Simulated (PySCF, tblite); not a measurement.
# GeF₄: changes of charge, electronic excitations

Wanted: changes of charge, electronic excitations for GeF₄ (`[F][Ge]([F])([F])[F]`).

Computed with tblite 0.8.0 and PySCF 2.14.0 and routines of our own; the level stands in each step. Atoms count from 0.

## 1. The starting structure

5 atoms, charge 0, multiplicity 1; geometry from: start built from the parent or by distance geometry.

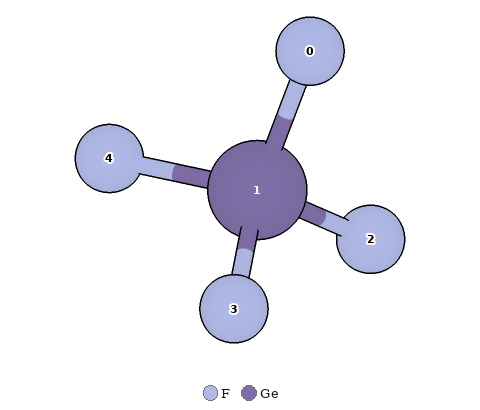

The starting geometry (fluorine light blue, germanium purple).

## 2. Optimising the geometry with GFN2-xTB

What the job is given:

```
{"job": {"kind": "relax", "xc": "GFN2-xTB", "basis": "xTB"}, "charge": 0, "multiplicity": 1}
F      1.343600    -1.143800    -0.108200
Ge     0.009300     0.018000    -0.005400
F      0.640500     1.643500    -0.022900
F     -1.049300    -0.215300    -1.381800
F     -0.926900    -0.296700     1.484000
```

Run with:

```bash
> OMP_NUM_THREADS=1 python redox_run.py task.json out
```

One launch serves the whole session: the jobs run in the order shown.

The program printed:

```text
step      E/eV     max force
  0    -571.11106    1.200
  1    -571.16742    1.053
  2    -571.23875    1.512
  3    -571.31370    0.312
  4    -571.32307    0.138
  5    -571.32392    0.051
  6    -571.32402    0.035
  7    -571.32423    0.055
  8    -571.32439    0.070
  9    -571.32462    0.058
 10    -571.32469    0.024
 11    -571.32470    0.006
```

The steps of the relaxation:

| step | energy from step 0 (eV) | largest force (eV/Å) |
| --- | --- | --- |
| 0 | 0.0000 | 1.2003 |
| 1 | -0.0564 | 1.0526 |
| 2 | -0.1277 | 1.5118 |
| 3 | -0.2026 | 0.3119 |
| 4 | -0.2120 | 0.1379 |
| 5 | -0.2129 | 0.0506 |
| 6 | -0.2130 | 0.0352 |
| 7 | -0.2132 | 0.0550 |
| 8 | -0.2133 | 0.0702 |
| 9 | -0.2136 | 0.0583 |
| 10 | -0.2136 | 0.0236 |
| 11 | -0.2136 | 0.0062 |

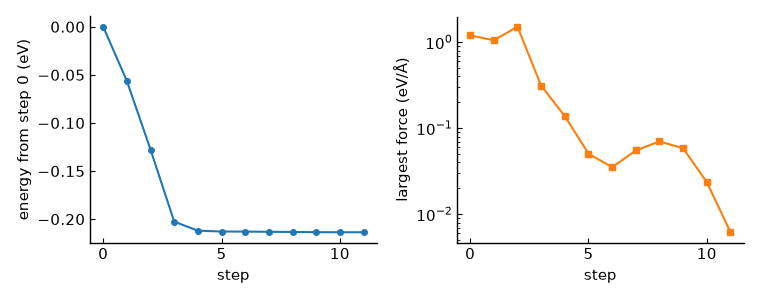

Energy and largest force along the relaxation.

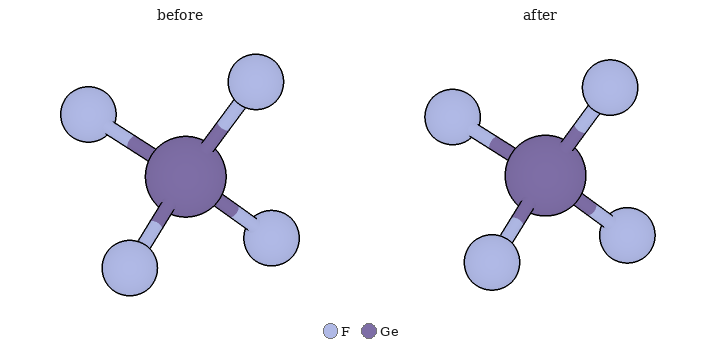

The geometry before (left) and after (right).

Close pairs (by a distance rule), those that changed most:

| bond | before (Å) | after (Å) | change (Å) |
| --- | --- | --- | --- |
| Ge1–F4 | 1.787 | 1.673 | -0.114 |
| F0–Ge1 | 1.772 | 1.673 | -0.099 |
| Ge1–F3 | 1.752 | 1.673 | -0.079 |
| Ge1–F2 | 1.744 | 1.673 | -0.071 |

The end geometry stands in the next job.

## 3. Infrared spectrum with GFN2-xTB

What the job is given:

```
{"job": {"kind": "ir", "xc": "GFN2-xTB", "basis": "xTB"}, "charge": 0, "multiplicity": 1}
F      1.275220    -1.082344    -0.094128
Ge     0.003327     0.001078    -0.007419
F      0.606682     1.561390    -0.007268
F     -1.007066    -0.205349    -1.324885
F     -0.860918    -0.269070     1.399331
```

The program printed:

```text
mode    cm-1     km/mol
  1     131.3      0.00
  2     132.7      0.00
  3     184.7     52.50
  4     185.3     52.48
  5     185.6     52.49
  6     483.6      0.00
  7     581.7    129.38
  8     582.3    129.63
  9     582.5    129.68
ZPE 18.242  H(298)-E 38.265  G(298)-E -57.801 kJ/mol  S 322.21 J/(mol K)
```

The strongest bands and the atoms that carry them (share of the mass-weighted mode):

| cm⁻¹ | km/mol | atoms |
| --- | --- | --- |
| 185 | 52.5 | Ge1 24 %, F3 19 %, F2 19 %, F4 19 % |
| 185 | 52.5 | Ge1 24 %, F2 19 %, F4 19 %, F0 19 % |
| 186 | 52.5 | Ge1 24 %, F0 20 %, F3 19 %, F4 19 % |
| 582 | 129.4 | Ge1 27 %, F4 23 %, F3 20 %, F0 16 % |
| 582 | 129.6 | F0 34 %, Ge1 27 %, F3 26 % |
| 582 | 129.7 | F2 33 %, Ge1 27 %, F4 27 % |

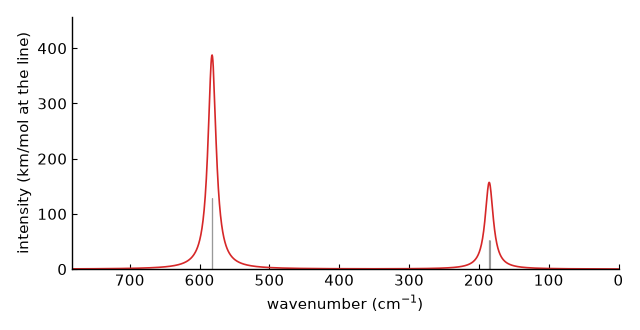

The infrared spectrum from these modes, unscaled. Lines are broadened to a width of 14 cm⁻¹ (Lorentzian).

## 4. Geometry optimisation at PBE0-D3(BJ)/def2-SVP

What the job is given:

```
{"job": {"xc": "PBE0", "basis": "def2-SVP", "d3": "d3bj", "grid": 1, "kind": "geom"}, "charge": 0, "multiplicity": 1}
F      1.275220    -1.082344    -0.094128
Ge     0.003327     0.001078    -0.007419
F      0.606682     1.561390    -0.007268
F     -1.007066    -0.205349    -1.324885
F     -0.860918    -0.269070     1.399331
```

The program printed:

```text
step   0  E = -2475.29580326  max force = 0.017789
step   1  E = -2475.29447212  max force = 0.020909
step   2  E = -2475.29757531  max force = 0.001670
step   3  E = -2475.29760216  max force = 0.000260
step   4  E = -2475.29761838  max force = 0.000437
step   5  E = -2475.29762695  max force = 0.000172
optimisation converged
```

Run time: 16 s. Hardware: 1 thread of Arm Neoverse V1, shared host.

Step by step: (the energy doesn't fall at every step)

| step | energy from step 0 (eV) | largest force component (eV/Å) |
| --- | --- | --- |
| 0 | 0.0000 | 0.9147 |
| 1 | 0.0362 | 1.0752 |
| 2 | -0.0482 | 0.0859 |
| 3 | -0.0490 | 0.0134 |
| 4 | -0.0494 | 0.0225 |
| 5 | -0.0496 | 0.0088 |

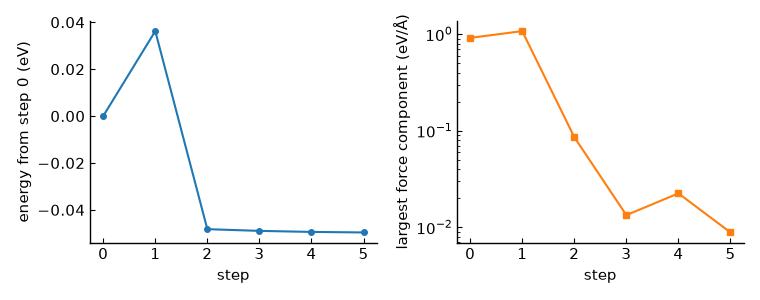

Energy and force, step by step.

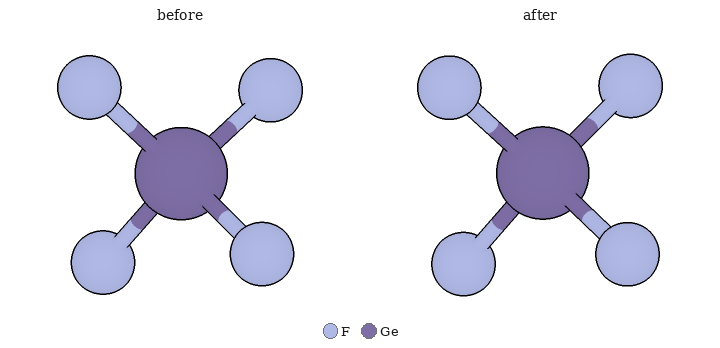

Before and after, at one scale.

Close pairs (by a distance rule), those that changed most:

| bond | before (Å) | after (Å) | change (Å) |
| --- | --- | --- | --- |
| Ge1–F4 | 1.673 | 1.698 | +0.025 |
| F0–Ge1 | 1.673 | 1.698 | +0.025 |
| Ge1–F3 | 1.673 | 1.698 | +0.025 |
| Ge1–F2 | 1.673 | 1.698 | +0.025 |

The end geometry stands in the next job.

| at the end point | value |
| --- | --- |
| point group (found at 0.08 Å tolerance) | Td |
| rotational constants (GHz, main isotopes) | 3.465, 3.457, 3.455 |
| dipole moment (D) | 0.00 |

## 5. Harmonic vibrations (GeF₄): PBE0-D3(BJ)/def2-SVP

What the job is given:

```
{"job": {"xc": "PBE0", "basis": "def2-SVP", "d3": "d3bj", "grid": 2, "kind": "hessian"}, "charge": 0, "multiplicity": 1}
F      1.292605    -1.100700    -0.107211
Ge     0.003851     0.000811    -0.007449
F      0.615426     1.584525    -0.041589
F     -1.045635    -0.231446    -1.322237
F     -0.845538    -0.247588     1.441985
```

The program printed:

```text
coarse grid: 28616 points
cycle   1  E = -2475.0853417891  dE = -1.310e-01  |g| = 1.133e+00  |ddm| = 2.643e+00
cycle   2  E = -2474.8139778489  dE =  2.714e-01  |g| = 1.774e+00  |ddm| = 2.177e+00
cycle   3  E = -2475.2975502317  dE = -4.836e-01  |g| = 2.240e-02  |ddm| = 1.308e+00
cycle   4  E = -2475.2976150711  dE = -6.484e-05  |g| = 9.838e-03  |ddm| = 2.294e-02
cycle   5  E = -2475.2976263066  dE = -1.124e-05  |g| = 2.580e-03  |ddm| = 6.526e-03
cycle   6  E = -2475.2976269461  dE = -6.395e-07  |g| = 2.350e-04  |ddm| = 1.025e-03
final grid: 59456 points
cycle   7  E = -2475.2977109386  dE = -6.807e-08  |g| = 2.067e-04  |ddm| = 4.525e-04
cycle   8  E = -2475.2977109382  dE =  4.247e-10  |g| = 2.009e-04  |ddm| = 1.988e-04
cycle   9  E = -2475.2977109432  dE = -5.087e-09  |g| = 4.479e-05  |ddm| = 1.250e-04
cycle  10  E = -2475.2977109435  dE = -3.079e-10  |g| = 8.740e-06  |ddm| = 3.001e-05
cycle  11  E = -2475.2977109435  dE =  0.000e+00  |g| = 1.695e-06  |ddm| = 5.705e-06
converged SCF energy = -2475.2977109435

mode    cm-1
  1     196.4
  2     197.3
  3     265.6
  4     265.8
  5     266.1
  6     724.3
  7     806.3
  8     806.3
  9     806.9
ZPE 25.930  H(298)-E 43.349  G(298)-E -47.172 kJ/mol  S 303.61 J/(mol K)
```

It took 49 s on 1 thread of Arm Neoverse V1, shared host; peak memory 1.2 GiB.

Zero-point energy 25.93 kJ/mol (xTB gave 18.24).

## 6. Single point (GeF4): wB97X-D3(BJ)/ma-def2-TZVP

Geometry: PBE0-D3(BJ)/def2-SVP.

What the job is given:

```
{"job": {"kind": "sp", "xc": "wB97X", "basis": "ma-def2-TZVP", "d3": "d3bj", "grid": 2}, "charge": 0, "multiplicity": 1}
F      1.292605    -1.100700    -0.107211
Ge     0.003851     0.000811    -0.007449
F      0.615426     1.584525    -0.041589
F     -1.045635    -0.231446    -1.322237
F     -0.845538    -0.247588     1.441985
```

The program printed:

```text
coarse grid: 28616 points
cycle   1  E = -2476.4781898102  dE = -2.490e-01  |g| = 1.214e+00  |ddm| = 2.063e+00
cycle   2  E = -2476.4370750580  dE =  4.111e-02  |g| = 1.480e+00  |ddm| = 1.329e+00
cycle   3  E = -2476.6813524824  dE = -2.443e-01  |g| = 4.771e-02  |ddm| = 6.327e-01
cycle   4  E = -2476.6817261816  dE = -3.737e-04  |g| = 1.089e-02  |ddm| = 3.782e-02
cycle   5  E = -2476.6817528769  dE = -2.670e-05  |g| = 5.167e-03  |ddm| = 1.183e-02
cycle   6  E = -2476.6817559443  dE = -3.067e-06  |g| = 1.011e-03  |ddm| = 3.066e-03
final grid: 59456 points
cycle   7  E = -2476.6815933902  dE = -5.677e-07  |g| = 8.591e-04  |ddm| = 1.526e-03
cycle   8  E = -2476.6815934042  dE = -1.400e-08  |g| = 7.948e-04  |ddm| = 6.540e-04
cycle   9  E = -2476.6815934409  dE = -3.679e-08  |g| = 4.443e-05  |ddm| = 3.060e-04
cycle  10  E = -2476.6815934413  dE = -3.392e-10  |g| = 3.355e-05  |ddm| = 4.740e-05
converged SCF energy = -2476.6815934413
```

Run time: 9.8 s. Hardware: 1 thread of Arm Neoverse V1, shared host; peak memory 0.66 GiB.

The fields below are evaluated on a grid from the run's orbitals.

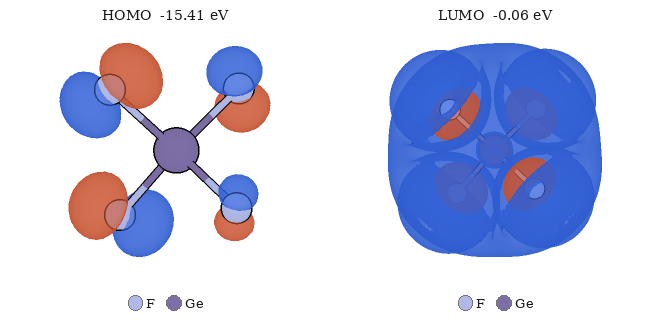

wB97X/ma-def2-TZVP orbitals near the gap, drawn at the value that encloses 70 % of each; the two colours are the two signs.

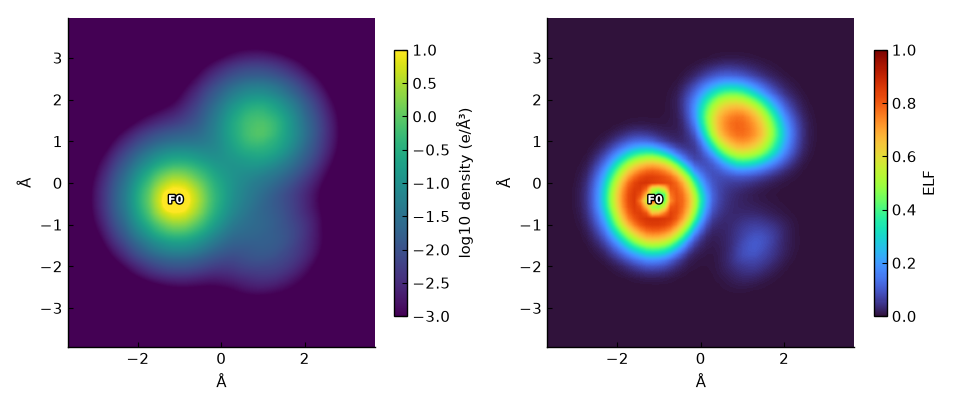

Density (left) and ELF (right) in a plane through or near 1 of the atoms.

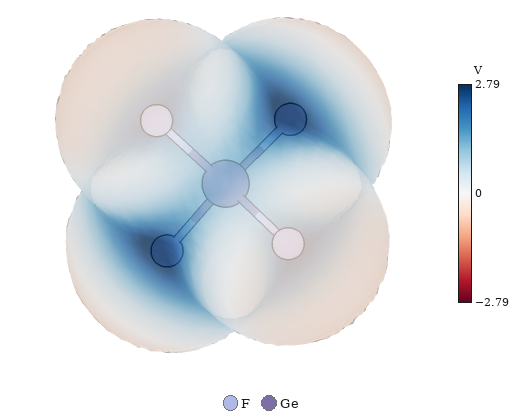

The potential that a unit positive charge feels on the 0.002 e/bohr³ surface, from -0.34 V near F2 to 2.79 V near Ge1.

## 7. Single point (GeF₄+ (doublet)): wB97X-D3(BJ)/ma-def2-TZVP

Geometry: PBE0-D3(BJ)/def2-SVP, that of another charge or spin state.

What the job is given:

```
{"job": {"kind": "sp", "xc": "wB97X", "basis": "ma-def2-TZVP", "d3": "d3bj", "grid": 2}, "charge": 1, "multiplicity": 2}
F      1.292605    -1.100700    -0.107211
Ge     0.003851     0.000811    -0.007449
F      0.615426     1.584525    -0.041589
F     -1.045635    -0.231446    -1.322237
F     -0.845538    -0.247588     1.441985
```

The program printed:

```text
final grid: 59456 points
cycle   1  E = -2476.0455864868  dE =  4.770e-03  |g| = 4.444e-01  |ddm| = 3.451e-01
cycle   2  E = -2475.9947243686  dE =  5.086e-02  |g| = 6.030e-01  |ddm| = 4.208e-01
cycle   3  E = -2476.0967800216  dE = -1.021e-01  |g| = 7.833e-02  |ddm| = 2.700e-01
cycle   4  E = -2476.0984243129  dE = -1.644e-03  |g| = 2.112e-02  |ddm| = 3.924e-02
cycle   5  E = -2476.0985602074  dE = -1.359e-04  |g| = 9.804e-03  |ddm| = 1.276e-02
cycle   6  E = -2476.0986038193  dE = -4.361e-05  |g| = 3.953e-03  |ddm| = 6.716e-03
cycle   7  E = -2476.0986204838  dE = -1.666e-05  |g| = 2.326e-03  |ddm| = 3.899e-03
cycle   8  E = -2476.0986329371  dE = -1.245e-05  |g| = 1.408e-03  |ddm| = 3.926e-03
cycle   9  E = -2476.0986407369  dE = -7.800e-06  |g| = 1.326e-03  |ddm| = 3.366e-03
cycle  10  E = -2476.0986460794  dE = -5.343e-06  |g| = 7.534e-04  |ddm| = 2.770e-03
cycle  11  E = -2476.0986517361  dE = -5.657e-06  |g| = 5.914e-04  |ddm| = 3.873e-03
...
cycle  95  E = -2476.0986502168  dE =  2.258e-07  |g| = 7.647e-05  |ddm| = 1.495e-03
cycle  96  E = -2476.0986498252  dE =  3.916e-07  |g| = 8.169e-05  |ddm| = 2.702e-03
cycle  97  E = -2476.0986495408  dE =  2.844e-07  |g| = 7.432e-05  |ddm| = 2.212e-03
cycle  98  E = -2476.0986491960  dE =  3.448e-07  |g| = 6.743e-05  |ddm| = 3.168e-03
cycle  99  E = -2476.0986490242  dE =  1.718e-07  |g| = 6.633e-05  |ddm| = 2.277e-03
cycle 100  E = -2476.0986489558  dE =  6.843e-08  |g| = 5.736e-05  |ddm| = 1.013e-03
cycle 101  E = -2476.0986488395  dE =  1.162e-07  |g| = 5.768e-05  |ddm| = 2.617e-03
cycle 102  E = -2476.0986488264  dE =  1.312e-08  |g| = 4.765e-05  |ddm| = 8.891e-04
cycle 103  E = -2476.0986488960  dE = -6.957e-08  |g| = 4.618e-05  |ddm| = 9.528e-04
cycle 104  E = -2476.0986488901  dE =  5.855e-09  |g| = 4.248e-05  |ddm| = 7.076e-04
converged SCF energy = -2476.0986488901
```

Run time: 1.7 min. Hardware: 1 thread of Arm Neoverse V1, shared host; peak memory 0.73 GiB.

(Continued in part 2 of 3.)
